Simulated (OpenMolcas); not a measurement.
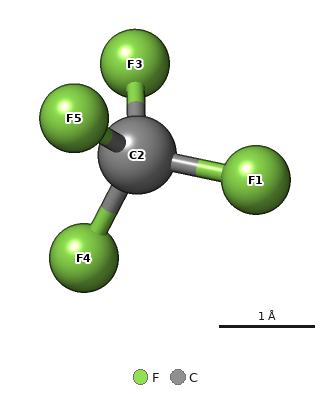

**Figure 1.** The structure as given in the input (ball-and-stick view, seen at a tilt; atoms are numbered from 1 in the order of the input).

**Run report: CF4, excited-state calculation (part 1 of 3)**

System: CF4, SMILES FC(F)(F)F.
Method: CASSCF/ANO-S-VDZP (OpenMolcas 26.06).

The geometry comes from this level: PBE0-D4/def2-TZVP.

Input
```
&GATEWAY
  Coord
  5
  angstrom
  F       -0.850100       0.025300       0.989500
  C        0.010000      -0.014700      -0.008300
  F        1.157500      -0.501300       0.420100
  F       -0.464000      -0.786000      -0.966200
  F        0.196600       1.203000      -0.476700
  Basis=ANO-S-VDZP
  Group=NoSym
  RICD

&SEWARD

&RASSCF
  FileOrb=$CurrDir/step1.ScfOrb
  Spin=1
  Nactel=6 0 0
  Inactive=18
  Ras2=6
  CIRoot=4 4 1
  OrbListing=Few
```

Hardware: 1 thread of Intel Xeon @ 2.50GHz (Skylake/Cascade Lake), 176 GiB of memory available, shared host.

Command:
```bash
export MOLCAS_MEM=1860
pymolcas step2.inp > step2.log
```

Log
```
--- Start Module: gateway ---

                                              &GATEWAY

                       available to each process: 1.9 GB of memory, 1 thread

++    Symmetry information:
      ---------------------

                    Character Table for C1

                             E
                    a        1  x, y, xy, Rz, z, xz, Ry, yz, Rx, I
--

++    Basis set information:
      ----------------------

      Basis set label: F.ANO-S...3S2P1D.

      Electronic valence basis set:
      ------------------
      Associated Effective Charge   9.000000 au
      Associated Actual Charge      9.000000 au
      Nuclear Model: Point charge

      Shell  nPrim  nBasis  Cartesian Spherical Contaminant
         s      10       3        X
         p       6       2        X
         d       3       1                 X

      Basis set label: C.ANO-S...3S2P1D.

      Electronic valence basis set:
      ------------------
      Associated Effective Charge   6.000000 au
      Associated Actual Charge      6.000000 au
      Nuclear Model: Point charge

      Shell  nPrim  nBasis  Cartesian Spherical Contaminant
         s      10       3        X
         p       6       2        X
         d       3       1                 X

      Basis set label: F.ANO-S...3S2P1D.

      Electronic valence basis set:
      ------------------
      Associated Effective Charge   9.000000 au
      Associated Actual Charge      9.000000 au
      Nuclear Model: Point charge

      Shell  nPrim  nBasis  Cartesian Spherical Contaminant
         s      10       3        X
         p       6       2        X
         d       3       1                 X
--

++    Molecular structure info:
      -------------------------

                    ************************************************
                    **** Cartesian Coordinates / bohr, angstrom ****
                    ************************************************

     Center  Label                x              y              z                     x              y              z
        1      F1              -1.606456       0.047810       1.869884             -0.850100       0.025300       0.989500
        2      C2               0.018897      -0.027779      -0.015685              0.010000      -0.014700      -0.008300
        3      F3               2.187358      -0.947320       0.793874              1.157500      -0.501300       0.420100
        4      F4              -0.876833      -1.485325      -1.825853             -0.464000      -0.786000      -0.966200
        5      F5               0.371520       2.273341      -0.900832              0.196600       1.203000      -0.476700

                    ***************************************
                    *    InterNuclear Distances / bohr    *
                    ***************************************

               1 F1            2 C2            3 F3            4 F4            5 F5
    1 F1       0.000000
    2 C2       2.490554        0.000000
    3 F3       4.067076        2.490615        0.000000
    4 F4       4.067103        2.490679        4.067147        0.000000
    5 F5       4.067216        2.490578        4.067180        4.067138        0.000000

                    *******************************************
                    *    InterNuclear Distances / angstrom    *
                    *******************************************

               1 F1            2 C2            3 F3            4 F4            5 F5
    1 F1       0.000000
    2 C2       1.317944        0.000000
    3 F3       2.152204        1.317977        0.000000
    4 F4       2.152218        1.318011        2.152242        0.000000
    5 F5       2.152278        1.317957        2.152259        2.152237        0.000000

                    **************************************
                    *    Valence Bond Angles / degree    *
                    **************************************
                          Atom centers                 Phi
                      1 F1       2 C2       3 F3       109.47
                      1 F1       2 C2       4 F4       109.47
                      1 F1       2 C2       5 F5       109.48
                      3 F3       2 C2       4 F4       109.47
                      3 F3       2 C2       5 F5       109.47
                      4 F4       2 C2       5 F5       109.47
--

            Nuclear Potential Energy            206.22005516 au

--- Stop Module: gateway /rc=_RC_ALL_IS_WELL_ ---

--- Start Module: seward ---

                                              &SEWARD

                       available to each process: 1.9 GB of memory, 1 thread

               SEWARD will generate:
                  Multipole Moment integrals up to order  2
                  Kinetic Energy integrals
                  Nuclear Attraction integrals (point charge)
                  One-Electron Hamiltonian integrals
                  Velocity integrals
                  Orbital angular momentum around (  0.0189  -0.0279  -0.0157 )
                  Velocity quadrupole around (  0.0189  -0.0279  -0.0157 )
                  RI decomposed two-electron repulsion integrals stored Cholesky style
                   - acCD auxiliary basis
                   - CD Threshold:   1.00E-04

                   Integrals are discarded if absolute value <: 1.00E-14
                   Integral cutoff threshold is set to       <: 1.00E-16

            Nuclear Potential Energy            206.22005516 au

      Basis set specifications :
      Symmetry species         a
      Basis functions           70

--- Stop Module: seward /rc=_RC_ALL_IS_WELL_ ---
--- Module seward spent 1 second ---

--- Start Module: rasscf ---

                                              &RASSCF

                       available to each process: 1.9 GB of memory, 1 thread

      Header of the ONEINT file:
      --------------------------

      OrdInt status: non-squared

      Cartesian coordinates in angstrom:
      -----------------------------------------------------
      No.  Label        X            Y            Z
      -----------------------------------------------------
       1   F1        -0.85010000   0.02530000   0.98950000
       2   C2         0.01000000  -0.01470000  -0.00830000
       3   F3         1.15750000  -0.50130000   0.42010000
       4   F4        -0.46400000  -0.78600000  -0.96620000
       5   F5         0.19660000   1.20300000  -0.47670000
      -----------------------------------------------------
      Nuclear repulsion energy =  206.22005516

++    Wave function specifications:
      -----------------------------

      Number of closed shell electrons          36
      Number of electrons in active shells       6
      Max number of holes in RAS1 space          0
      Max nr of electrons in RAS3 space          0
      Number of inactive orbitals               18
      Number of active orbitals                  6
      Number of secondary orbitals              46
      Spin quantum number                      0.0
      State symmetry                             1
--

++    Orbital specifications:
      -----------------------

      Symmetry species                           1
                                                 a
      Frozen orbitals                            0
      Inactive orbitals                         18
      Active orbitals                            6
      RAS1 orbitals                              0
      RAS2 orbitals                              6
      RAS3 orbitals                              0
      Secondary orbitals                        46
      Deleted orbitals                           0
      Number of basis functions                 70
--

++    CI expansion specifications:
      ----------------------------

      Number of CSFs                           175
      Number of spin combinations              210
      Number of determinants                   400
      Number of root(s) required                 4
      Root chosen for geometry opt.              4
      CI roots used                              1     2     3     4
      weights                                0.250 0.250 0.250 0.250
      highest root included in the CI            4
      max. size of the explicit Hamiltonian    175
--

++    Optimization specifications:
      ----------------------------

      RASSCF algorithm: LK RI/DF
      Maximum number of macro iterations       200
      Maximum number of SX iterations          100
      Threshold for RASSCF energy            1.000E-08
      Threshold for max MO rotation          1.000E-01
      Threshold for max BLB element          1.000E-04
      Level shift parameter                  5.000E-01
      Make Quasi-Newton update
--

      The MO-coefficients are taken from the file:
      step1.ScfOrb
      Title: SCF orbitals

      Total molecular charge    0.00

      ************************************************************************************************************************
      *                                            Wave function control section                                             *
      ************************************************************************************************************************

                                         RASSCF iterations: Energy and convergence statistics
                                         ----------------------------------------------------

          iter iter root      energy       change     param      element    value   shift minimum  type update hh:mm:ss
 Nr of preliminary CI iterations:   1
        1   1   13    0  -435.21831683    0.00E+00  -4.36E-02   19  36 1  6.32E-02*  0.22   0.00    SX    NO    0:00:00
        2   1   10    0  -435.23277194   -1.45E-02* -3.09E-02    7  47 1 -2.06E-02*  0.22   0.00    SX    NO    0:00:00
        3   1    7    0  -435.23548909   -2.72E-03* -2.91E-02   18  32 1 -1.21E-02*  0.22   0.00    SX    NO    0:00:00
        4   1    8    0  -435.23788589   -2.40E-03* -3.75E-02   22  26 1 -6.27E-03*  0.23   0.00    SX    NO    0:00:00
        5   1    9    0  -435.23913515   -1.25E-03* -1.90E-01*  18  26 1  9.97E-03*  0.23   2.50    QN   YES    0:00:00
        6   1    8    0  -435.24260551   -3.47E-03*  1.07E-01*  11  28 1 -1.66E-02*  0.23   1.05    QN   YES    0:00:00
        7   1    8    0  -435.24450586   -1.90E-03* -1.77E-01*  21  34 1 -1.26E-02*  0.23   2.50    QN   YES    0:00:00
        8   1   12    0  -435.24717381   -2.67E-03* -2.11E-01*  21  34 1 -1.31E-02*  0.23   2.50    QN   YES    0:00:00
        9   1    9    0  -435.25057291   -3.40E-03* -2.47E-01*  21  34 1 -9.63E-03*  0.23   2.14    QN   YES    0:00:00
       10   1   13    0  -435.25443442   -3.86E-03* -1.94E-01*  12  27 1  1.26E-02*  0.24   1.55    QN   YES    0:00:00
       11   1   22    0  -435.25733626   -2.90E-03*  9.34E-02   12  27 1  1.86E-02*  0.25   1.26    QN   YES    0:00:00
       12   1   10    0  -435.26107795   -3.74E-03*  1.37E-01*  12  27 1  2.21E-02*  0.24   2.49    QN   YES    0:00:00
       13   1   16    0  -435.26767881   -6.60E-03* -1.66E-01*  10  29 1  2.11E-02*  0.24   2.13    QN   YES    0:00:00
       14   1   18    0  -435.27494380   -7.26E-03* -1.29E-01*  21  34 1  1.86E-02*  0.23   1.84    QN   YES    0:00:00
       15   1   11    0  -435.28038144   -5.44E-03* -1.13E-01*   7  47 1 -1.62E-02*  0.23   1.86    QN   YES    0:00:00
       16   1   14    0  -435.28490592   -4.52E-03*  1.19E-01*  17  34 1  1.36E-02*  0.23   1.47    QN   YES    0:00:00
       17   1    8    0  -435.28759461   -2.69E-03* -5.08E-02   17  38 1 -9.62E-03*  0.24   1.29    QN   YES    0:00:00
       18   1    8    0  -435.28997372   -2.38E-03*  6.52E-02   18  26 1 -1.07E-02*  0.25   1.79    QN   YES    0:00:00
       19   1   11    0  -435.29185939   -1.89E-03*  6.42E-02   18  26 1 -1.03E-02*  0.26   1.95    QN   YES    0:00:00
       20   1   10    0  -435.29338184   -1.52E-03*  3.35E-02   20  33 1 -7.04E-03*  0.28   1.53    QN   YES    0:00:00
       21   1    9    0  -435.29416072   -7.79E-04*  1.81E-02   11  28 1 -5.08E-03*  0.28   1.61    QN   YES    0:00:00
       22   1    9    0  -435.29454847   -3.88E-04*  1.43E-02   14  37 1  2.63E-03*  0.29   1.53    QN   YES    0:00:00
       23   1    9    0  -435.29472384   -1.75E-04*  1.73E-02   18  26 1  3.07E-03*  0.29   1.69    QN   YES    0:00:00
       24   1    9    0  -435.29486852   -1.45E-04* -2.27E-02   18  26 1  2.39E-03*  0.29   1.81    QN   YES    0:00:00
       25   1    9    0  -435.29502306   -1.55E-04*  2.45E-02   11  28 1  2.03E-03*  0.29   1.75    QN   YES    0:00:00
       26   1    9    0  -435.29516724   -1.44E-04* -2.57E-02   11  28 1  2.31E-03*  0.29   1.74    QN   YES    0:00:00
       27   1    9    0  -435.29529903   -1.32E-04* -2.89E-02   18  26 1 -3.03E-03*  0.29   1.81    QN   YES    0:00:00
       28   1    9    0  -435.29542900   -1.30E-04*  3.33E-02   18  26 1 -3.58E-03*  0.30   1.98    QN   YES    0:00:00
       29   1    9    0  -435.29557082   -1.42E-04*  3.65E-02   18  29 1  3.06E-03*  0.30   2.04    QN   YES    0:00:00
       30   1    9    0  -435.29571546   -1.45E-04* -3.47E-02   18  29 1  2.53E-03*  0.30   2.03    QN   YES    0:00:00
       31   1    8    0  -435.29583920   -1.24E-04* -2.69E-02   18  29 1  1.23E-03*  0.30   1.90    LS   YES    0:00:00
       32   1    9    0  -435.29587383   -3.46E-05* -7.34E-03   18  26 1  1.51E-03*  0.30   1.15    QN   YES    0:00:00
       33   1    8    0  -435.29593121   -5.74E-05* -1.04E-02   18  26 1  1.50E-03*  0.30   2.50    LS   YES    0:00:00
       34   1    8    0  -435.29597597   -4.48E-05*  1.00E-02   18  26 1  1.47E-03*  0.31   1.53    QN   YES    0:00:00
       35   1    8    0  -435.29601252   -3.65E-05*  1.46E-02   18  29 1 -1.33E-03*  0.31   1.85    QN   YES    0:00:00
       36   1    8    0  -435.29604945   -3.69E-05*  1.39E-02   18  29 1 -7.94E-04*  0.31   1.59    QN   YES    0:00:00
       37   1    8    0  -435.29607563   -2.62E-05*  1.29E-02   18  22 1 -5.06E-04*  0.31   1.69    QN   YES    0:00:00
       38   1    8    0  -435.29609732   -2.17E-05*  9.28E-03   18  26 1 -5.01E-04*  0.31   1.53    QN   YES    0:00:00
       39   1    8    0  -435.29611382   -1.65E-05*  1.04E-02   18  29 1  5.90E-04*  0.31   1.60    QN   YES    0:00:00
       40   1    8    0  -435.29612640   -1.26E-05* -8.56E-03   18  29 1  5.09E-04*  0.31   1.38    QN   YES    0:00:00
       41   1    8    0  -435.29613347   -7.08E-06*  6.62E-03   11  28 1  2.73E-04*  0.30   1.51    QN   YES    0:00:00
       42   1    7    0  -435.29613807   -4.60E-06*  2.68E-03   11  28 1  2.24E-04*  0.30   1.20    QN   YES    0:00:00
       43   1    7    0  -435.29614016   -2.09E-06* -3.65E-03   16  32 1  1.73E-04*  0.30   1.85    QN   YES    0:00:00
       44   1    7    0  -435.29614223   -2.06E-06*  8.32E-04   18  27 1  1.87E-04*  0.30   0.97    QN   YES    0:00:00
       45   1    7    0  -435.29614303   -8.05E-07*  1.24E-03   12  27 1 -1.56E-04*  0.30   2.50    LS   YES    0:00:00
       46   1    7    0  -435.29614330   -2.65E-07* -1.36E-03    7  50 1 -2.96E-04*  0.30   0.74    QN   YES    0:00:00
       47   1    7    0  -435.29614415   -8.48E-07*  2.20E-03   16  37 1 -8.97E-05   0.30   1.50    QN   YES    0:00:00
       48   1    7    0  -435.29614521   -1.06E-06*  3.08E-03   18  26 1  8.35E-05   0.30   1.46    QN   YES    0:00:00
       49   1    7    0  -435.29614610   -8.87E-07*  2.14E-03   18  26 1  1.38E-04*  0.30   1.23    QN   YES    0:00:00
       50   1    7    0  -435.29614662   -5.25E-07*  3.94E-03   18  26 1  1.17E-04*  0.30   2.01    QN   YES    0:00:00
       51   1    7    0  -435.29614723   -6.10E-07* -1.14E-03    7  49 1 -1.03E-04*  0.30   1.14    QN   YES    0:00:00
       52   1    6    0  -435.29614752   -2.86E-07* -9.61E-04   13  26 1 -4.30E-05   0.30   1.46    QN   YES    0:00:00
       53   1    6    0  -435.29614770   -1.83E-07*  3.79E-04   18  22 1 -2.69E-05   0.30   1.23    QN   YES    0:00:00
       54   1    6    0  -435.29614777   -6.57E-08* -2.51E-04   11  33 1 -1.49E-05   0.30   1.17    QN   YES    0:00:00
       55   1    6    0  -435.29614779   -2.19E-08* -2.97E-04   12  24 1  9.00E-06   0.30   1.36    QN   YES    0:00:00
       56   1    5    0  -435.29614780   -1.31E-08*  1.35E-04   18  27 1 -9.46E-06   0.30   1.22    QN   YES    0:00:00
       57   1    5    0  -435.29614781   -4.76E-09  -1.36E-04   18  22 1  6.87E-06   0.30   1.73    QN   YES    0:00:00
      Convergence after 57 iterations
       58   1    5    0  -435.29614781   -2.80E-09  -1.36E-04   16  32 1  5.01E-06   0.30   1.73    QN   YES    0:00:00

      ************************************************************************************************************************
                                                      Wave function printout:
                       occupation of active orbitals, and spin coupling of open shells (u,d: Spin up or down)
      ************************************************************************************************************************

      Note: transformation to natural orbitals
      has been made, which may change the order of the CSFs.

      printout of CI-coefficients larger than  0.05 for root  1
      energy=    -435.744826
      conf/sym  111111     Coeff  Weight
             1  222000  -0.99013 0.98036
             5  2u2d00   0.07353 0.00541
             7  2u200d  -0.05524 0.00305
            29  202200   0.06944 0.00482

      printout of CI-coefficients larger than  0.05 for root  2
      energy=    -435.164909
      conf/sym  111111     Coeff  Weight
             2  22ud00  -0.10090 0.01018
             4  22u00d  -0.52925 0.28011
             8  u22d00   0.64092 0.41078
            10  u2200d   0.52551 0.27616
            48  2uud0d  -0.05708 0.00326
           106  u0220d  -0.05279 0.00279

      printout of CI-coefficients larger than  0.05 for root  3
      energy=    -435.148616
      conf/sym  111111     Coeff  Weight
             2  22ud00   0.55618 0.30934
             4  22u00d  -0.05852 0.00342
             8  u22d00   0.54066 0.29231
            10  u2200d  -0.61071 0.37296
            17  2ud200   0.05992 0.00359
            35  ud2200   0.06808 0.00463
            38  ud2u0d  -0.05466 0.00299

      printout of CI-coefficients larger than  0.05 for root  4
      energy=    -435.126240
      conf/sym  111111     Coeff  Weight
             9  u220d0  -0.98419 0.96863
            18  2udud0  -0.05278 0.00279
            36  ud2ud0  -0.05155 0.00266
            47  2uudd0   0.08549 0.00731
            50  u2udd0  -0.07162 0.00513
           104  u022d0   0.05493 0.00302
```

The OpenMolcas run behind this (5 atoms in its input) needed 14 s of wall time on one thread of Intel Xeon Platinum 8259CL (Skylake/Cascade Lake). The machine was shared with other jobs.
